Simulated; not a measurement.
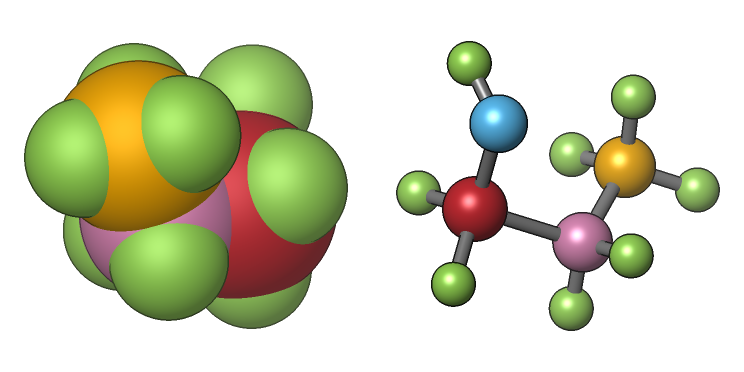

Two views of one molecule. Colours: boron red, nitrogen pink, carbon orange, hydrogen green, oxygen blue.

Count the atoms of each element.

Answer. CH₈BNO, 12 atoms: 1 carbon, 8 hydrogen, 1 boron, 1 nitrogen and 1 oxygen.

Give the symmetry (Schoenflies symbol).

Answer. C1.

How many bonds of each kind are drawn?

Answer. 3 C–H, 2 B–H, 2 N–H, 1 B–N, 1 C–N, 1 O–H, 1 B–O. Sticks follow a distance rule.

More results for the same structure follow; atom numbers are the same in all pictures, views and colours differ. Computed geometry: PBE0-D4/def2-TZVP optimisation.

Geometry

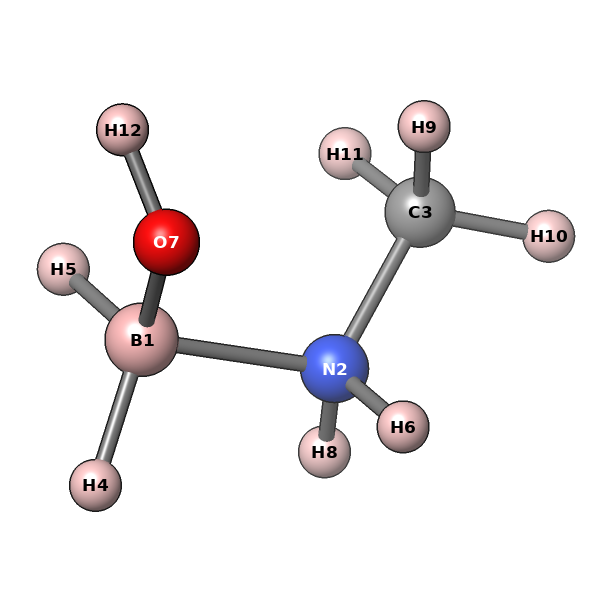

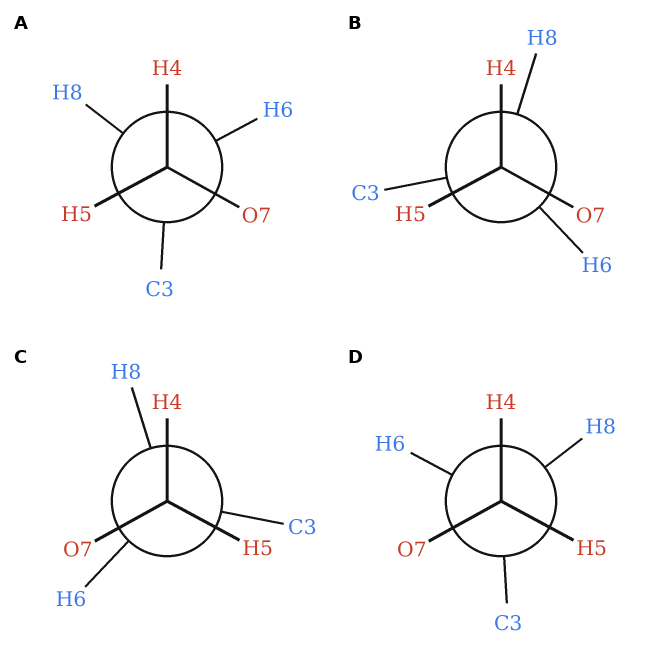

Distant atoms are faded towards the background colour. Bonds that would overlap in a projection are set slightly apart.

Which Newman projection shows the view along B1–N2, with B1 in front?

Answer. D. The torsion angle O7–B1–N2–C3 is −64°, synclinal (gauche).

Vibrations

Harmonic vibrations computed with RKS PBE0-D4/def2-TZVP at a stationary point of the same level.

List the wavenumbers.

Answer. 30 modes: 117, 188, 261, 284, 408, 600, 736, 838, 944, 1006, 1049, 1054, 1125, 1136, 1194, 1243, 1275, 1351, 1442, 1492, 1505, 1638, 2399, 2432, 3070, 3153, 3175, 3495, 3570, 3940 cm⁻¹.

Dipole moment

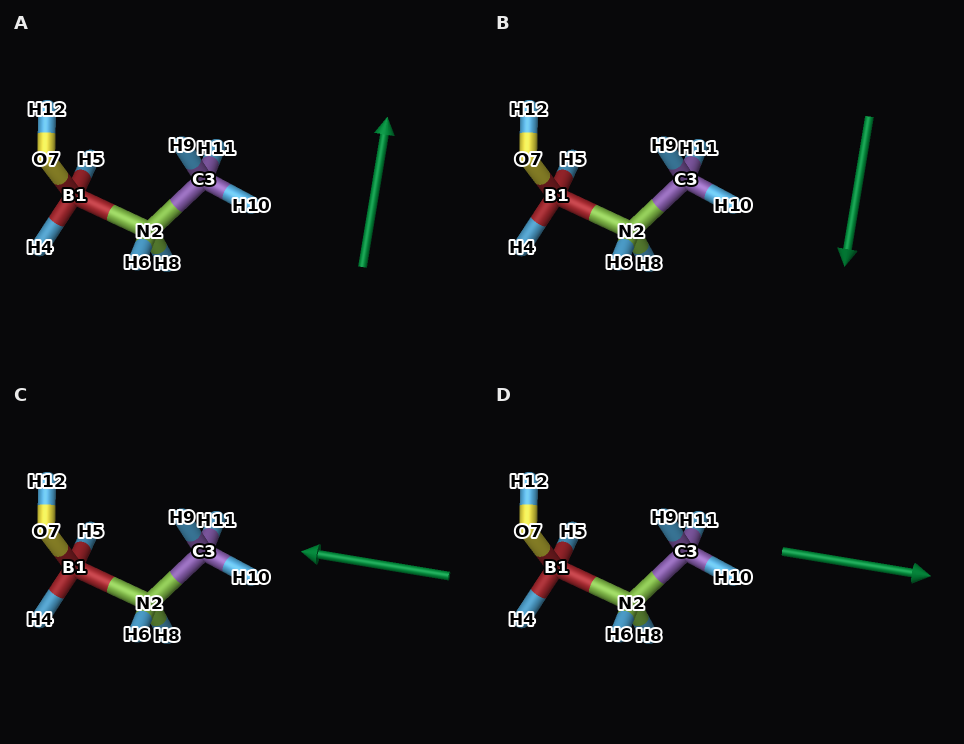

The same molecule four times, each with an arrow. Properties computed with RKS PBE0-D4/def2-TZVP.

Which arrow points along the dipole moment, from the negative to the positive end?

Answer. D. The dipole moment is 4.89 D; it points from the side of H4, H12 to the side of H10 (the outermost atoms at the two ends).

Thermal motion

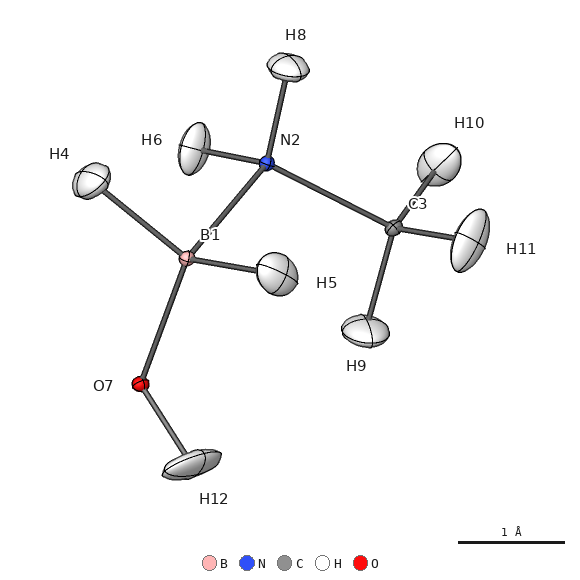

Displacement ellipsoids at the 50 % level, from the internal vibrations of the free molecule (harmonic, no overall translation or rotation; no half-axis is drawn under 0.075 Å). Vibrations computed with RKS PBE0-D4/def2-TZVP. Temperature: 0 K (zero-point motion alone).

Give the displacement parameters, one line for each set of equivalent atoms.

```csv
atom,U_eq (Å²),rms amplitudes (Å)
B1,0.0018,"0.035, 0.042, 0.049"
N2,0.0014,"0.031, 0.035, 0.043"
C3,0.0017,"0.025, 0.033, 0.057"
H4,0.0161,"0.089, 0.125, 0.157"
H5,0.0167,"0.089, 0.127, 0.162"
H6,0.0156,"0.075, 0.118, 0.165"
O7,0.0016,"0.024, 0.033, 0.056"
H8,0.0145,"0.077, 0.121, 0.151"
H9,0.0217,"0.080, 0.145, 0.194"
H10,0.0188,"0.085, 0.121, 0.186"
H11,0.0215,"0.076, 0.126, 0.207"
H12,0.0265,"0.070, 0.137, 0.236"
```

Wall-clock times with 12 atoms in the input: PBE0-D4/def2-TZVP, 99 s; PBE0-D4/def2-TZVP vibrational analysis, 3.3 min. They ran on 4 threads of Intel Xeon at 2.5 GHz. Launch command: `dft run in.yaml --threads 4 --pin off --events-out ev --progress --plain --max-ram 9574MiB`. This isn't a like-for-like benchmark. The hosts were shared, so the times are rough. The program was a development build.
